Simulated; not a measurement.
## Electronic structure of C$_{3}$H$_{6}$AgB in real space

```xyz
11

C     0.6263    0.5501    0.7961
C     1.0598   -0.0417   -0.4795
C     1.8172   -1.1410   -0.6236
Ag   -1.4425   -0.1454    1.2874
B     0.7481   -0.0505    2.1852
H     0.5546    0.6524    3.1589
H     1.0774   -1.2098    2.3515
H     0.4248    1.6290    0.7144
H     0.7655    0.4953   -1.3911
H     2.1095   -1.4975   -1.6143
H     2.1704   -1.7064    0.2433
```

Geometry: PBE0-D3(BJ)/def2-SVP; core potentials replace the inner electrons of Ag.

All numbers below come from an electronic-structure code, isolated molecule in a Gaussian basis; Kohn-Sham density functional theory, functional PBE0.

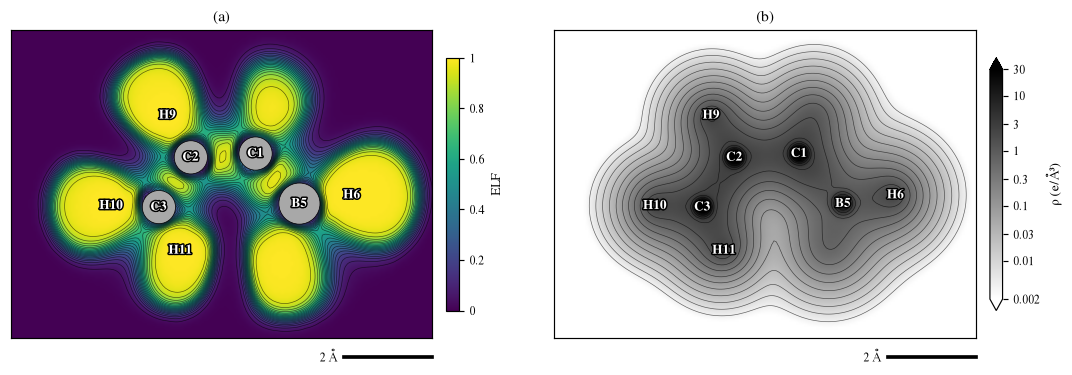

Figure 1. (a) ELF; (b) electron density on the plane of atoms C1, C2 and H9. Grey discs cover the atomic cores in the ELF map.

Question: Interpret the plot.

Answer: The section cuts through C, B and H sites.
C–C (1.34 Å): the density is about 2.3 e/Å³ at the midpoint; the ELF peaks at about 0.95 between the atoms: a multiple bond.
C–B (1.52 Å): the density is about 1.5 e/Å³ at the midpoint; the ELF peaks at about 0.95 between the atoms (localised, covalent bonding).
C–H (1.09 Å): ρ is about 2 e/Å³ halfway; the ELF climbs to about 1 towards the hydrogen, as it does in any bond to H; an ordinary covalent bond to hydrogen.
C–C (1.47 Å): ρ at the midpoint is about 1.8 e/Å³; the ELF peaks at about 0.95 between the atoms, as expected for localised, covalent bonding.
B–H (1.22 Å): ρ at the midpoint is about 1.2 e/Å³; the ELF climbs to about 1 towards the hydrogen (a covalent bond by its length).

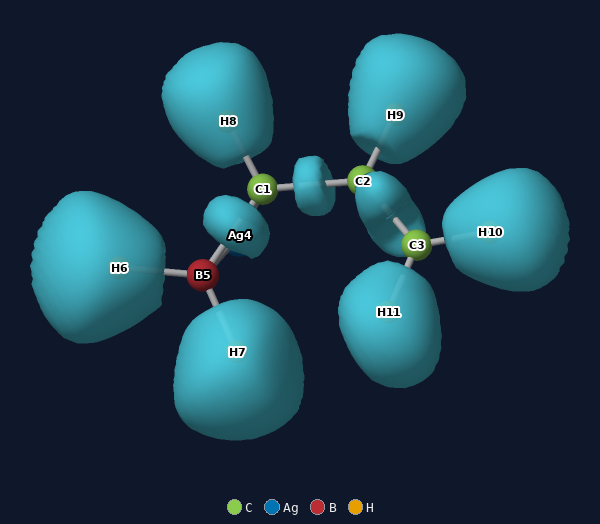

Figure 2. Isosurface of the electron localisation function at 0.8 (cyan), seen at a tilt. Core shells and regions of very low density are left out.

Question: Where are the electrons localised?

Answer: The ELF exceeds this value in one region between bonded B–C atoms (shared pairs), two regions between bonded C–C atoms (shared pairs) and six regions around hydrogen nuclei.

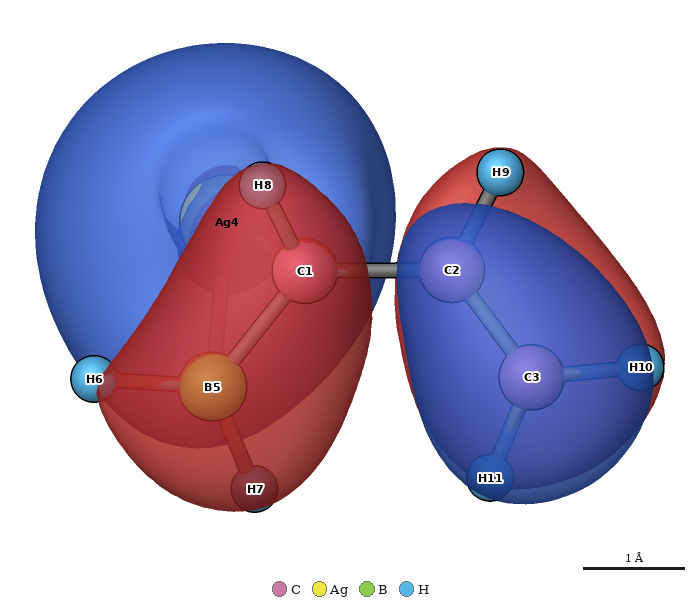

Figure 3. One frontier orbital at ±0.06 Å⁻³ᐟ² (red and blue are the two phases), seen across its widest extent.

Question: Which orbital is it: HOMO or LUMO?

Answer: The HOMO, at −6.18 eV. By Hirshfeld shares it lies mainly on Ag4 (about 30 %), C3 (about 25 %), C1 (about 15 %), C2 (about 15 %) and B5 (about 10 %).

The run behind this (11 atoms in its input) took 11 s (wall time) on 2 threads of Arm Neoverse V1. Command: `dft run input.yaml --threads 2 --pin off --max-ram 4350MiB --events-out events.jsonl --progress --plain --runs-dir runs`. The host was shared, so the time is rough. The program was a development build.
